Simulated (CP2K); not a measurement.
# C8H6BF3Se (SMILES CC#CB1C=CC=C(C(F)(F)F)[Se]1) at PM3

What is the energy difference between two shapes of C8H6BF3Se at PM3? 

The calculation is run with CP2K 2026.2.

3 further runs of the same task are left out: 3 set aside as unsound or not needed.

## (1) The molecule

C8H6BF3Se has 19 atoms, charge 0, and is taken as a singlet. SMILES: `CC#CB1C=CC=C(C(F)(F)F)[Se]1`. The shape comes from GFN2-xTB, which is rough for such elements, and wasn't checked as a minimum.

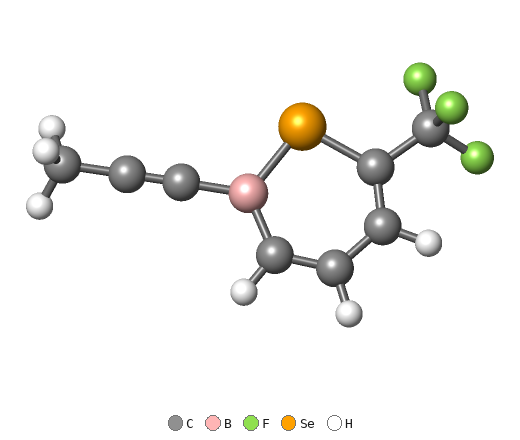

The structure, seen from a chosen angle (carbon grey, boron pink, fluorine green, selenium orange, hydrogen white).

## (2) The energy at PM3

File mol.inp:

```
&GLOBAL
  PROJECT_NAME mol
  RUN_TYPE ENERGY
  PRINT_LEVEL MEDIUM
&END GLOBAL

&FORCE_EVAL
  METHOD Quickstep
  &DFT
    CHARGE 0
    MULTIPLICITY 1
    &QS
      METHOD PM3
      EPS_DEFAULT 1.0E-10
      &SE
        &COULOMB
          CUTOFF [angstrom] 50
          RC_RANGE [angstrom] 0
        &END COULOMB
        &EXCHANGE
          CUTOFF [angstrom] 50
          RC_RANGE [angstrom] 0
        &END EXCHANGE
      &END SE
    &END QS
    &POISSON
      PERIODIC NONE
      POISSON_SOLVER ANALYTIC
    &END POISSON
    &SCF
      SCF_GUESS ATOMIC
      EPS_SCF 1.0E-07
      MAX_SCF 40
      &OT ON
        MINIMIZER DIIS
        PRECONDITIONER FULL_ALL
      &END OT
      &OUTER_SCF
        EPS_SCF 1.0E-07
        MAX_SCF 5
      &END OUTER_SCF
    &END SCF
    &PRINT
      &MOMENTS
        PERIODIC F
        REFERENCE COM
        MAX_MOMENT 1
      &END MOMENTS
      &MO_CUBES
        NLUMO 3
        NHOMO -1
        WRITE_CUBE F
      &END MO_CUBES
      &HIRSHFELD OFF
      &END HIRSHFELD
    &END PRINT
  &END DFT
  &SUBSYS
    &CELL
      ABC [angstrom] 25.7 21.4 18
      PERIODIC NONE
    &END CELL
    &COORD
      C     -4.691370     0.539980     0.007390
      C     -3.265670     0.318170    -0.005360
      C     -2.071410     0.132400    -0.011400
      B     -0.592080    -0.120970    -0.016380
      C     -0.009070    -1.527790    -0.007130
      C      1.316260    -1.833670    -0.003080
      C      2.371230    -0.884390    -0.009600
      C      2.215590     0.463920    -0.031270
      C      3.433200     1.334320     0.000980
      F      4.453100     0.840000    -0.718430
      F      3.908390     1.497310     1.251970
      F      3.194080     2.567540    -0.470330
      Se     0.600050     1.392940    -0.033100
      H     -4.930800     1.477850    -0.493630
      H     -5.044170     0.591640     1.037610
      H     -5.204180    -0.277700    -0.499210
      H     -0.692390    -2.369090    -0.000920
      H      1.626540    -2.871230     0.006930
      H      3.382720    -1.271230    -0.005040
    &END COORD
    &TOPOLOGY
      &CENTER_COORDINATES
      &END CENTER_COORDINATES
    &END TOPOLOGY
  &END SUBSYS
&END FORCE_EVAL
```

The run is started by

```console
OMP_NUM_THREADS=1 cp2k.psmp -i mol.inp -o mol.out
```

Output:

```text
CP2K| version string:                                       CP2K version 2026.2
[...]
 GLOBAL| Method name                                                        CP2K
[...]
 GLOBAL| Run type                                                         ENERGY
[...]
                             - Atoms:                                         19
[...]
                             - Spherical basis functions:                     58
[...]
 Number of electrons:                                                         68
[...]
     1 OT DIIS     0.15E+00    0.0     0.28947198       -81.6103337505 -8.16E+01
[...]
    13 OT DIIS     0.15E+00    0.0     0.00000008       -96.0568180149 -1.29E-11
  *** SCF run converged in    13 steps ***
  Core-core repulsion energy [eV]:                           8570.26806602247598
  Core Hamiltonian energy [eV]:                             -4278.35356705056711
  Two-electron integral energy [eV]:                       -13811.50689203177535
  Electronic energy [eV]:                                  -11184.10701306645387
  Total energy [eV]:                                        -2613.83894704397790
  Atomic reference energy [eV]:                              2609.25210401638014
  Heat of formation [kcal/mol]:                              -105.77512141587924
[...]
 SE_DIPOLE| Moment [Debye]          2.92636408       3.32424886       0.00855599
 SE_DIPOLE| Derivative [a.u.]       0.00000000       0.00000000       0.00000000
 *** WARNING in qs_scf_post_se.F:140 :: Printing of MO cube files not ***
 *** implemented for Semi-Empirical method.                           ***
 ENERGY| Total FORCE_EVAL ( QS ) energy [hartree]            -96.056818014942706
[...]
```

Run time: 2.3 s. Hardware: 1 thread of Intel Xeon Platinum 8259CL at 2.50GHz (Skylake/Cascade Lake), shared host; peak memory 0.19 GiB.

## (3) The distorted shape, same level

File qs.inp:

```
&GLOBAL
   PROJECT_NAME qs
   RUN_TYPE ENERGY
   PRINT_LEVEL MEDIUM
&END

&FORCE_EVAL
   METHOD QUICKSTEP
   &DFT
      CHARGE 0
      MULTIPLICITY 1
      &QS
         METHOD PM3
         EPS_DEFAULT 1.0E-10
         &SE
            &COULOMB
               CUTOFF [angstrom] 50
               RC_RANGE [angstrom] 0
            &END
            &EXCHANGE
               CUTOFF [angstrom] 50
               RC_RANGE [angstrom] 0
            &END
         &END
      &END
      &POISSON
         PERIODIC NONE
         POISSON_SOLVER ANALYTIC
      &END
      &SCF
         SCF_GUESS ATOMIC
         EPS_SCF 1.0E-07
         MAX_SCF 40
         &OT ON
            MINIMIZER DIIS
            PRECONDITIONER FULL_ALL
         &END
         &OUTER_SCF
            EPS_SCF 1.0E-07
            MAX_SCF 5
         &END
      &END
      &PRINT
         &MOMENTS
            PERIODIC F
            REFERENCE COM
            MAX_MOMENT 1
         &END
         &MO_CUBES
            NLUMO 3
            NHOMO -1
            WRITE_CUBE F
         &END
         &HIRSHFELD OFF
         &END
      &END
   &END
   &SUBSYS
      &CELL
         ABC [angstrom] 25.7 21.5 18
         PERIODIC NONE
      &END
      &COORD
         C     -4.671918     0.533082    -0.014536
         C     -3.271123     0.296731    -0.007874
         C     -2.049656     0.099437    -0.035697
         B     -0.595978    -0.110525    -0.001103
         C     -0.012192    -1.524837    -0.021303
         C      1.341065    -1.826419    -0.025096
         C      2.344070    -0.887891     0.003589
         C      2.208315     0.466500    -0.055552
         C      3.401728     1.317991     0.009780
         F      4.471684     0.854503    -0.712177
         F      3.900597     1.488735     1.263369
         F      3.211200     2.602376    -0.456897
         Se     0.630348     1.430357    -0.033194
         H     -4.948354     1.453246    -0.465995
         H     -5.036250     0.593252     1.034532
         H     -5.219462    -0.275307    -0.517392
         H     -0.707252    -2.372327    -0.021911
         H      1.619905    -2.863278     0.024077
         H      3.373318    -1.265633     0.002999
      &END
      &TOPOLOGY
         &CENTER_COORDINATES
         &END
      &END
   &END
&END
```

The run is started by

```console
OMP_NUM_THREADS=1 cp2k.psmp -i qs.inp > qs.out 2>&1
```

Output:

```text
CP2K| version string:                                       CP2K version 2026.2
[...]
 GLOBAL| Method name                                                        CP2K
[...]
 GLOBAL| Run type                                                         ENERGY
[...]
                             - Atoms:                                         19
[...]
                             - Spherical basis functions:                     58
[...]
 Number of electrons:                                                         68
[...]
     1 OT DIIS     0.15E+00    0.0     0.29023836       -81.6786303076 -8.17E+01
[...]
    13 OT DIIS     0.15E+00    0.0     0.00000008       -96.0448551044 -4.63E-11
  *** SCF run converged in    13 steps ***
  Core-core repulsion energy [eV]:                           8558.40769817713044
  Core Hamiltonian energy [eV]:                             -4278.43935564963613
  Two-electron integral energy [eV]:                       -13786.96352444096738
  Electronic energy [eV]:                                  -11171.92111787011891
  Total energy [eV]:                                        -2613.51341969299028
  Atomic reference energy [eV]:                              2609.25210401638014
  Heat of formation [kcal/mol]:                               -98.26828177306743
[...]
 SE_DIPOLE| Moment [Debye]          3.66973171       3.53352458      -0.22104662
 SE_DIPOLE| Derivative [a.u.]       0.00000000       0.00000000       0.00000000
 *** WARNING in qs_scf_post_se.F:140 :: Printing of MO cube files not ***
 *** implemented for Semi-Empirical method.                           ***
 ENERGY| Total FORCE_EVAL ( QS ) energy [hartree]            -96.044855104393804
[...]
```

Wall time 2.5 s (1 thread of Intel Xeon Platinum 8259CL at 2.50GHz (Skylake/Cascade Lake), shared host); peak memory 0.19 GiB.

## (4) Results

At PM3:

| quantity | value |
| --- | --- |
| first shape: total energy | -96.05682 Eh |
| first shape: dipole moment | 4.43 D |
| first shape: heat of formation | -105.8 kcal/mol |
| distorted shape: total energy | -96.04486 Eh |
| distorted shape: dipole moment | 5.10 D |
| distorted shape: heat of formation | -98.3 kcal/mol |
| energy change with the atoms displaced | 0.326 eV |

With the atoms displaced the energy rises by 0.33 eV (31.4 kJ/mol). The first shape isn't relaxed at this level, so the change isn't measured from a minimum.
